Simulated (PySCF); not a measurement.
## Run report: CH6BrClSi2, NMR shielding calculation

- system: CH6BrClSi2
- method: common gauge origin PBE0/Sadlej pVTZ NMR shielding, non-relativistic, gas phase (PySCF 2.14.0)

Some settings of this run were made unusual or wrong on purpose. The geometry comes from this level: GFN2-xTB.

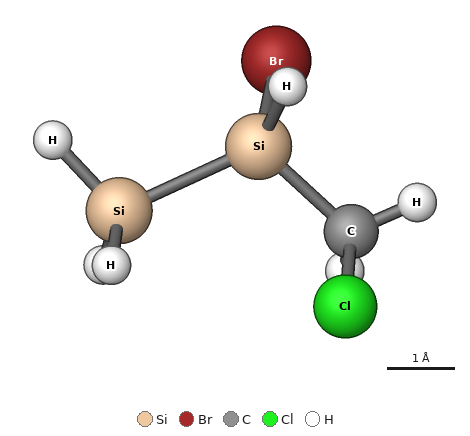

**Figure 1.** The structure (ball-and-stick view, seen at a tilt).

Input file:
```
{"job": {"kind": "nmr", "xc": "PBE0", "basis": "Sadlej pVTZ", "pop": false, "gauge": [2, 0, 0], "scf": {"max_cycle": 67}}, "charge": 0, "multiplicity": 1}
Si    -1.808192    -0.497611    -0.100942
Si     0.094681     0.785016     0.248272
Br     0.266947     2.475316    -1.220879
C      1.711101    -0.187810    -0.061657
Cl     1.718183    -1.598048     1.040719
H     -2.982964     0.362406     0.045935
H     -1.866903    -1.575747     0.883109
H     -1.810520    -1.061013    -1.453016
H      0.282229     1.488691     1.517632
H      1.790000    -0.575563    -1.076264
H      2.610862     0.387035     0.151127
```

The first line tells a small driver script what to run in PySCF; the rest is the geometry in Å.

Machine: 1 CPU thread, shared host.

Launch command:
```bash
OMP_NUM_THREADS=1 python <driver script> task.json out
```

The program's output:
```
final grid: 92112 points
cycle   1  E = -3654.3161221390  dE = -3.604e+00  |g| = 8.312e-01  |ddm| = 1.144e+04
cycle   2  E = -3654.3245314662  dE = -8.409e-03  |g| = 5.703e-01  |ddm| = 1.459e+00
cycle   3  E = -3654.3444826829  dE = -1.995e-02  |g| = 8.737e-02  |ddm| = 6.885e-01
cycle   4  E = -3654.3458236094  dE = -1.341e-03  |g| = 4.017e-02  |ddm| = 1.843e-01
cycle   5  E = -3654.3461545470  dE = -3.309e-04  |g| = 7.363e-03  |ddm| = 7.452e-02
cycle   6  E = -3654.3461677022  dE = -1.316e-05  |g| = 1.361e-03  |ddm| = 1.735e-02
cycle   7  E = -3654.3461680850  dE = -3.828e-07  |g| = 4.410e-04  |ddm| = 3.605e-03
cycle   8  E = -3654.3461681259  dE = -4.086e-08  |g| = 9.867e-05  |ddm| = 9.773e-04
cycle   9  E = -3654.3461681286  dE = -2.765e-09  |g| = 2.382e-05  |ddm| = 3.859e-04
cycle  10  E = -3654.3461681288  dE = -1.846e-10  |g| = 4.224e-06  |ddm| = 7.568e-05
converged SCF energy = -3654.3461681288

GIAO shielding tensors (ppm)
atom      isotropic    diamagn.    paramagn.     s11        s22        s33       span
  0 Si     482.864     918.519    -435.655    463.545    478.631    506.416     42.871
  1 Si     489.887    1165.354    -675.467    468.529    491.113    510.019     41.490
  2 Br    2661.298    3155.074    -493.776   2431.960   2668.233   2883.700    451.741
  3 C      297.513     596.885    -299.372    246.923    304.961    340.655     93.732
  4 Cl     927.902    1249.737    -321.836    798.749    856.285   1128.671    329.922
  5 H      -95.507    -164.005      68.498   -200.089   -164.905     78.473    278.562
  6 H        5.204       9.592      -4.387   -119.198    -14.316    149.128    268.326
  7 H       17.011      28.424     -11.413    -94.032     -9.280    154.346    248.378
  8 H       53.719     133.177     -79.458    -24.612     32.218    153.552    178.164
  9 H      110.956     229.672    -118.715     73.918    101.178    157.774     83.855
 10 H      116.987     255.245    -138.258     88.410    108.887    153.664     65.254
```

Outcome:

- outcome: converged
- total energy: −3654.346168 hartree
- HOMO: −8.04 eV
- LUMO: −0.90 eV
- dipole moment: 0.59 D
- isotropic shielding, Si: 482.9 to 489.9 ppm
- isotropic shielding, Br: 2661.3 ppm
- isotropic shielding, C: 297.5 ppm
- isotropic shielding, Cl: 927.9 ppm
- isotropic shielding, H: −95.5 to 117.0 ppm
- wall time: 26 s
- peak memory: 0.96 GiB

Diagnosis:

Some settings of this run were drawn to be unusual or wrong; see gauge = [2, 0, 0]. It converged; results that depend on the unusual settings are not reference values. Spin–orbit coupling is left out, which matters for the heavy atoms.

Hardware used: one thread of Arm Neoverse V1. The machine was shared with other jobs.
